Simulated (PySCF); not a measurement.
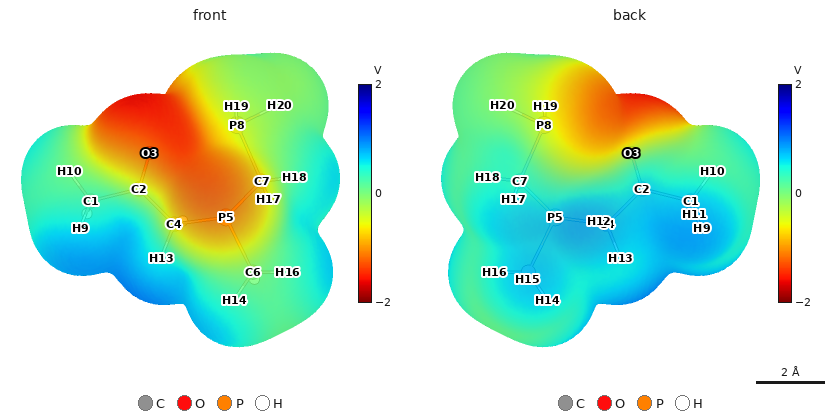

The picture shows: C₅H₁₂OP₂ (SMILES CC(=O)CP(C)CP). The electrostatic potential painted on the density surface at 0.001 e/bohr³, seen from the front and from behind; red is negative and blue positive.

Geometry: PBE0-D3(BJ)/def2-SVP.

Computed with PBE0/pcSseg-1, SCF density, gas phase, non-relativistic (PySCF).

Input

```
{"job": {"kind": "nmr", "xc": "PBE0", "basis": "pcSseg-1"}, "charge": 0, "multiplicity": 1}
C     -2.873215     0.668043     1.224039
C     -1.387483     0.458626     1.097065
O     -0.616758     0.784680     1.969263
C     -0.887671    -0.175244    -0.181416
P      0.738738    -1.057244     0.071334
C      0.773935    -1.989018    -1.530644
C      1.949081     0.277278    -0.385651
P      1.867537     1.839948     0.640618
H     -3.377883    -0.310363     1.281294
H     -3.093396     1.246564     2.129670
H     -3.272317     1.183355     0.336472
H     -0.789460     0.627650    -0.936858
H     -1.629269    -0.885883    -0.581297
H      0.030962    -2.800900    -1.499629
H      0.572920    -1.351915    -2.407603
H      1.764895    -2.452303    -1.652005
H      1.784689     0.583370    -1.434112
H      2.948101    -0.182787    -0.327013
H      2.249765     1.276148     1.892374
H      3.196067     2.274691     0.323895
```

Command:

```sh
OMP_NUM_THREADS=1 python probes_run.py task.json out
```

### Where is the surface potential most negative and most positive?

The most negative region (about −1.6 V, or −37 kcal/mol for a unit charge) lies over O3, the most positive (about +1.0 V, or +23 kcal/mol for a unit charge) over H13. O3 is a likely acceptor of a hydrogen bond.

Time and hardware: a run of the PBE0/pcSseg-1 NMR shielding calculation behind this (20 atoms in its input) needed 59 s (wall time) on one thread of Arm Neoverse V1, with a peak memory of 0.98 GiB. The host was shared, so the time is rough.
